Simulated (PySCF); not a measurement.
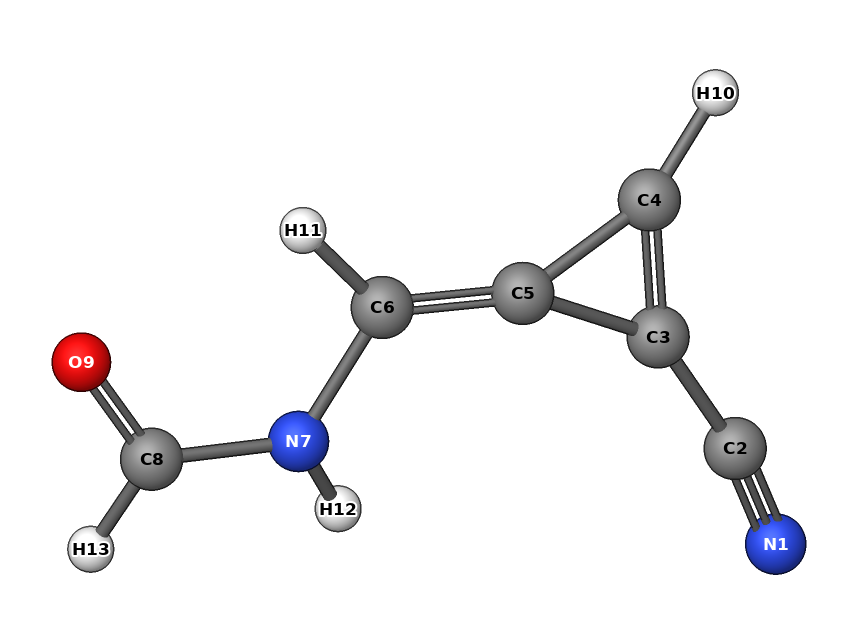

The questions are on isotropic NMR shieldings of the H atoms. Geometry: a frame of a GFN2-xTB molecular-dynamics simulation, not a minimum. Method: GIAO PBE0/pcSseg-1 NMR shielding, non-relativistic, gas phase (PySCF 2.14.0).

Give the isotropic NMR shieldings of the H atoms atom by atom.

| atom | σ (ppm) |
| --- | --- |
| H10 | 22.36 |
| H11 | 22.41 |
| H12 | 26.34 |
| H13 | 23.10 |

Cost: the PBE0/pcSseg-1 NMR shielding run behind this (13 atoms in its input) took 41 s (wall time) on one thread (processor not recorded).
